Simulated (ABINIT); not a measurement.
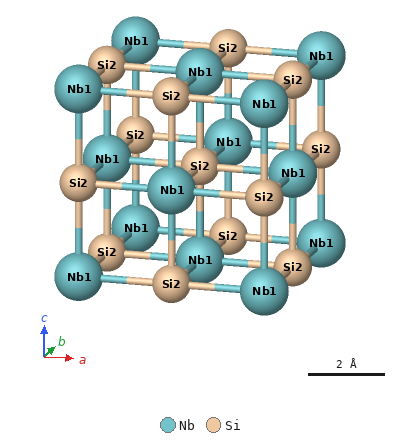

The structure as given in the input (ball-and-stick view of the cell 4 times as large as that of the calculation, set on its symmetry axes, seen slightly off an axis; atoms are numbered from 1 in the order of the input). An atom can appear more than once, as a periodic image. Near neighbours in the periodic cell (some may lie outside the picture): Nb has 6 Si at 2.57 Å; Si has 6 Nb at 2.57 Å.

**Phonon calculation, with input and output: NbSi (part 1 of 2)**

The run: phonon calculation of NbSi (Fm-3m, 2 atoms in the cell). Method and program: Kohn-Sham DFT of a periodic cell, PBE with D3, JTH PAW PBE v2.0, no spin polarisation (ABINIT 10.8.3).

The structure was built on a prototype by a generator; it need not be a known phase.

Input file:
```
# Datasets
ndtset 2

# Pseudopotentials
pp_dirpath "./"
pseudos "Nb.GGA_PBE-JTH.xml, Si.GGA_PBE-JTH.xml"

# Structure
acell 6.8784997128 6.8784997128 6.8784997128
rprim
     0.0000000000     0.7071067812     0.7071067812
     0.7071067812     0.0000000000     0.7071067812
     0.7071067812     0.7071067812     0.0000000000
ntypat 2
znucl 41 14
natom 2
typat 1 2
xred
            0.0            0.0            0.0
            1/2            1/2            1/2

# Plane-wave basis
ecut 16.0
pawecutdg 32.0
pawxcdev 0

# k points
ngkpt 8 8 8
nshiftk 1
shiftk 0.0 0.0 0.0

# Exchange and correlation
ixc 11
vdw_xc 6

# Bands and occupations
nband 17
occopt 3
tsmear 0.05 eV

# SCF cycle
nstep 80

# Output
prteig 0
prtebands 0
prtwf 0
prtden 0
prtpot 0

# Dataset 1: ground state
kptopt1 1
tolvrs1 1.0e-11
prtwf1 1
tolwfr1 1.0e-14
nbdbuf1 4
nline1 6

# Dataset 2: response at q = 0 to atomic displacements
rfphon2 1
rfatpol2 1 2
rfdir2 1 1 1
getwfk2 1
kptopt2 2
nqpt2 1
qpt2 0.0 0.0 0.0
tolvrs2 1.0e-7
```

File mrgddb.in:
```
merged_DDB
NbSi
2
runo_DS1_DDB
runo_DS2_DDB
```

File anaddb.abi:
```
ddb_filepath "merged_DDB"
output_file "anaddb.abo"
outdata_prefix "ana"
asr 1
chneut 0
dipdip 0
dieflag 0
enunit 0
eivec 1
nph1l 1
qph1l 0.0 0.0 0.0 1.0
```

Run as:
```bash
abinit run.abi > log 2>&1
mrgddb < mrgddb.in > mrgddb.log 2>&1
anaddb anaddb.abi > anaddb.log 2>&1
```

Log:
```
.Version 10.8.3 of ABINIT
 DATASET    1 : space group Fm -3 m (#225); Bravais cF (face-center cubic)
================================================================================
 Values of the parameters that define the memory need for DATASET  1.
     intxc =       0    ionmov =       0      iscf =      17    lmnmax =      18
     lnmax =       6     mgfft =      27  mpssoang =       3    mqgrid =    3001
     natom =       2  nloc_mem =       2    nspden =       1   nspinor =       1
    nsppol =       1      nsym =      48    n1xccc =       1    ntypat =       2
    occopt =       3   xclevel =       2
       mpw =         713          nfft =       19683          nkpt =          29
 PAW method is used; the additional fine FFT grid is defined by:
   mgfftf=        36    nfftf =     46656
================================================================================
================================================================================

 DATASET    2 : space group Fm -3 m (#225); Bravais cF (face-center cubic)
================================================================================
 Values of the parameters that define the memory need for DATASET  2 (RF).
     intxc =       0      iscf =       7    lmnmax =      18     lnmax =       6
     mgfft =      27  mpssoang =       3    mqgrid =    3001     natom =       2
  nloc_mem =       2    nspden =       1   nspinor =       1    nsppol =       1
      nsym =      48    n1xccc =       1    ntypat =       2    occopt =       3
   xclevel =       2
      nfft =       19683          nkpt =         260
================================================================================
================================================================================

--------------------------------------------------------------------------------
------------- Echo of variables that govern the present computation ------------
--------------------------------------------------------------------------------
 -outvars: echo values of preprocessed input variables --------
            acell      6.8784997128E+00  6.8784997128E+00  6.8784997128E+00 Bohr
              amu      9.29063800E+01  2.80855000E+01
             ecut      1.60000000E+01 Hartree
           getwfk1          0
           getwfk2          1
             iscf1         17
             iscf2          7
                       outvar_i_n : Printing only first  50 k-points.
              ixc          11
           jdtset        1    2
                       outvar_i_n : Printing only first  50 k-points.
           kptopt1          1
           kptopt2          2
         kptrlatt        8    0    0      0    8    0      0    0    8
          kptrlen      5.50279977E+01
            natom           2
            nband1         17
            nband2         17
           nbdbuf1          4
           nbdbuf2          2
           ndtset           2
            ngfft          27      27      27
          ngfftdg          36      36      36
             nkpt1         29
             nkpt2        260
            nline1          6
            nline2          4
             nqpt1          0
             nqpt2          1
            nstep          80
             nsym          48
           ntypat           2
                       prtocc : prtvol=0, do not print more k-points.
           occopt           3
        optdriver1          0
        optdriver2          1
        pawecutdg      3.20000000E+01 Hartree
         pawxcdev           0
           prtden           0
        prtebands           0
           prteig           0
            prtwf1          1
            prtwf2          0
           rfphon1          0
           rfphon2          1
            rprim      0.0000000000E+00  7.0710678120E-01  7.0710678120E-01
                       7.0710678120E-01  0.0000000000E+00  7.0710678120E-01
                       7.0710678120E-01  7.0710678120E-01  0.0000000000E+00
          spgroup         225
           tolvrs1     1.00000000E-11
           tolvrs2     1.00000000E-07
           tolwfr1     1.00000000E-14
           tolwfr2     0.00000000E+00
           tsmear      1.83746611E-03 Hartree
            typat      1  2
           useylm           1
           vdw_xc           6
                       outvars : Printing only first  50 k-points.
           xangst      0.0000000000E+00  0.0000000000E+00  0.0000000000E+00
                       2.5738299983E+00  2.5738299983E+00  2.5738299983E+00
            xcart      0.0000000000E+00  0.0000000000E+00  0.0000000000E+00
                       4.8638337914E+00  4.8638337914E+00  4.8638337914E+00
             xred      0.0000000000E+00  0.0000000000E+00  0.0000000000E+00
                       5.0000000000E-01  5.0000000000E-01  5.0000000000E-01
            znucl       41.00000   14.00000

================================================================================

 chkinp: Checking input parameters for consistency, jdtset=   1.

 chkinp: Checking input parameters for consistency, jdtset=   2.

================================================================================
== DATASET  1 ==================================================================

--- !DatasetInfo
iteration_state: {dtset: 1, }
dimensions: {natom: 2, nkpt: 29, mband: 17, nsppol: 1, nspinor: 1, nspden: 1, mpw: 713, }
cutoff_energies: {ecut:  16.0, pawecutdg:  32.0, }
electrons: {nelect:   1.70000000E+01, charge:   0.00000000E+00, occopt:   3.00000000E+00, tsmear:   1.83746611E-03, }
meta: {optdriver: 0, ionmov: 0, optcell: 0, iscf: 17, paral_kgb: 0, }
...

 Exchange-correlation functional for the present dataset will be:
  GGA: Perdew-Burke-Ernzerhof functional - ixc=11
  J.P.Perdew, K.Burke, M.Ernzerhof, PRL 77, 3865 (1996)

 Real(R)+Recip(G) space primitive vectors, cartesian coordinates (Bohr,Bohr^-1):
 R(1)=  0.0000000  4.8638338  4.8638338  G(1)= -0.1027996  0.1027996  0.1027996
 R(2)=  4.8638338  0.0000000  4.8638338  G(2)=  0.1027996 -0.1027996  0.1027996
 R(3)=  4.8638338  4.8638338  0.0000000  G(3)=  0.1027996  0.1027996 -0.1027996
 Unit cell volume ucvol=  2.3012626E+02 bohr^3
 Angles (23,13,12)=  6.00000000E+01  6.00000000E+01  6.00000000E+01 degrees

 Coarse grid specifications (used for wave-functions):

 getcut: wavevector=  0.0000  0.0000  0.0000  ngfft=  27  27  27
         ecut(hartree)=     16.000   => boxcut(ratio)=   2.10231

 Fine grid specifications (used for densities):

 getcut: wavevector=  0.0000  0.0000  0.0000  ngfft=  36  36  36
         ecut(hartree)=     32.000   => boxcut(ratio)=   2.05527

--- Pseudopotential description ------------------------------------------------
- pspini: atom type   1  psp file is ./Nb.GGA_PBE-JTH.xml
 Pseudopotential format is: paw10
 basis_size (lnmax)=  6 (lmn_size= 18), orbitals=   0   0   1   1   2   2
 Spheres core radius: rc_sph= 2.22094190
 Shapefunction is BESSEL type: shapef(r,l)=aa(1,l)*jl(q(1,l)*r)+aa(2,l)*jl(q(2,l)*r)
 Radius for shape functions =  1.90969629
 Compensation charge density is not taken into account in XC energy/potential

- pspini: atom type   2  psp file is ./Si.GGA_PBE-JTH.xml
 Pseudopotential format is: paw10
 basis_size (lnmax)=  4 (lmn_size=  8), orbitals=   0   0   1   1
 Spheres core radius: rc_sph= 1.90944987
 Shapefunction is BESSEL type: shapef(r,l)=aa(1,l)*jl(q(1,l)*r)+aa(2,l)*jl(q(2,l)*r)
 Radius for shape functions =  1.60149249
 Compensation charge density is not taken into account in XC energy/potential

   3.46662020E+02                                ecore*ucvol(ha*bohr**3)
--------------------------------------------------------------------------------

================================================================================

--- !BeginCycle
iteration_state: {dtset: 1, }
solver: {iscf: 17, nstep: 80, nline: 6, wfoptalg: 10, }
tolerances: {tolwfr: 1.00E-14, tolvrs: 1.00E-11, }
...

     iter   Etot(hartree)      deltaE(h)  residm     nres2
 ETOT  1  -61.387934199061    -6.139E+01 1.227E+00 9.851E+00
 ETOT  2  -61.558344787941    -1.704E-01 1.809E-03 1.659E+00
 ETOT  3  -61.558501337556    -1.565E-04 6.560E-05 2.653E-01
 ETOT  4  -61.558602069317    -1.007E-04 2.048E-05 7.285E-04
 ETOT  5  -61.558596614338     5.455E-06 1.711E-06 5.771E-04
 ETOT  6  -61.558596198677     4.157E-07 2.755E-07 2.450E-05
 ETOT  7  -61.558596297189    -9.851E-08 6.786E-08 6.616E-07
 ETOT  8  -61.558596304401    -7.212E-09 1.086E-09 2.401E-08
 ETOT  9  -61.558596303502     8.988E-10 3.280E-11 2.504E-09
 ETOT 10  -61.558596303501     1.869E-12 1.576E-12 2.710E-10
 ETOT 11  -61.558596303501    -1.421E-13 2.340E-13 6.519E-12
 ETOT 12  -61.558596303500     4.050E-13 9.919E-15 3.083E-13

 At SCF step   12  max residual=  9.92E-15 < tolwfr=  1.00E-14 AND nres2   =  3.08E-13 < tolvrs=  1.00E-11 =>converged.

 Cartesian components of stress tensor (hartree/bohr^3)
  sigma(1 1)=  1.18886394E-04  sigma(3 2)=  0.00000000E+00
  sigma(2 2)=  1.18886394E-04  sigma(3 1)=  0.00000000E+00
  sigma(3 3)=  1.18886394E-04  sigma(2 1)=  0.00000000E+00

--- !ResultsGS
iteration_state: {dtset: 1, }
comment   : Summary of ground state results
lattice_vectors:
- [  0.0000000,   4.8638338,   4.8638338, ]
- [  4.8638338,   0.0000000,   4.8638338, ]
- [  4.8638338,   4.8638338,   0.0000000, ]
lattice_lengths: [   6.87850,    6.87850,    6.87850, ]
lattice_angles: [ 60.000,  60.000,  60.000, ] # degrees, (23, 13, 12)
lattice_volume:   2.3012626E+02
convergence: {deltae:  4.050E-13, res2:  3.083E-13, residm:  9.919E-15, diffor: null, }
etotal    :  -6.15585963E+01
entropy   :   0.00000000E+00
fermie    :   4.18686111E-01
cartesian_stress_tensor: # hartree/bohr^3
- [  1.18886394E-04,   0.00000000E+00,   0.00000000E+00, ]
- [  0.00000000E+00,   1.18886394E-04,   0.00000000E+00, ]
- [  0.00000000E+00,   0.00000000E+00,   1.18886394E-04, ]
pressure_GPa:  -3.4978E+00
xred      :
- [  0.0000E+00,   0.0000E+00,   0.0000E+00, Nb]
- [  5.0000E-01,   5.0000E-01,   5.0000E-01, Si]
cartesian_forces: # hartree/bohr
- [ -0.00000000E+00,  -0.00000000E+00,  -0.00000000E+00, ]
- [ -0.00000000E+00,  -0.00000000E+00,  -0.00000000E+00, ]
force_length_stats: {min:   0.00000000E+00, max:   0.00000000E+00, mean:   0.00000000E+00, }
...

 Integrated electronic density in atomic spheres:
 ------------------------------------------------
 Atom  Sphere_radius  Integrated_density
    1        2.22094         10.19531959
    2        1.90945          1.60810985

================================================================================

 ----iterations are completed or convergence reached----

 Mean square residual over all n,k,spin=   53.473E-16; max=  99.195E-16
 reduced coordinates (array xred) for    2 atoms
       0.000000000000      0.000000000000      0.000000000000
       0.500000000000      0.500000000000      0.500000000000
 rms dE/dt=  0.0000E+00; max dE/dt=  0.0000E+00; dE/dt below (all hartree)
    1       0.000000000000      0.000000000000      0.000000000000
    2       0.000000000000      0.000000000000      0.000000000000

 cartesian coordinates (angstrom) at end:
    1      0.00000000000000     0.00000000000000     0.00000000000000
    2      2.57382999828436     2.57382999828436     2.57382999828436

 cartesian forces (hartree/bohr) at end:
    1     -0.00000000000000    -0.00000000000000    -0.00000000000000
    2     -0.00000000000000    -0.00000000000000    -0.00000000000000
 frms,max,avg= 0.0000000E+00 0.0000000E+00   0.000E+00  0.000E+00  0.000E+00 h/b

 cartesian forces (eV/Angstrom) at end:
    1     -0.00000000000000    -0.00000000000000    -0.00000000000000
    2     -0.00000000000000    -0.00000000000000    -0.00000000000000
 frms,max,avg= 0.0000000E+00 0.0000000E+00   0.000E+00  0.000E+00  0.000E+00 e/A
 length scales=  6.878499712800  6.878499712800  6.878499712800 bohr
              =  3.639945290747  3.639945290747  3.639945290747 angstroms
 Fermi (or HOMO) energy (hartree) =   0.41869   Average Vxc (hartree)=  -0.42609
 Eigenvalues (hartree) for nkpt=  29  k points:
 kpt#   1, nband= 17, wtk=  0.00195, kpt=  0.0000  0.0000  0.0000 (reduced coord)
  -1.61217   -0.73095   -0.73095   -0.73095    0.02652    0.37372    0.37372    0.37372
   0.39358    0.39358    0.50696    0.50696    0.50696    0.72334    0.76531    0.91270
   0.91270
      occupation numbers for kpt#   1
   2.00000    2.00000    2.00000    2.00000    2.00000    2.00000    2.00000    2.00000
   2.00000    2.00000    0.00000    0.00000    0.00000    0.00000    0.00000    0.00000
   0.00000
 prteigrs : prtvol=0 or 1, do not print more k-points.
```

Timing: the PBE+D3 phonon run behind this needed 78 s of wall time on one thread of Intel Xeon 6975P-C (Granite Rapids). The host was shared, so the time is rough.
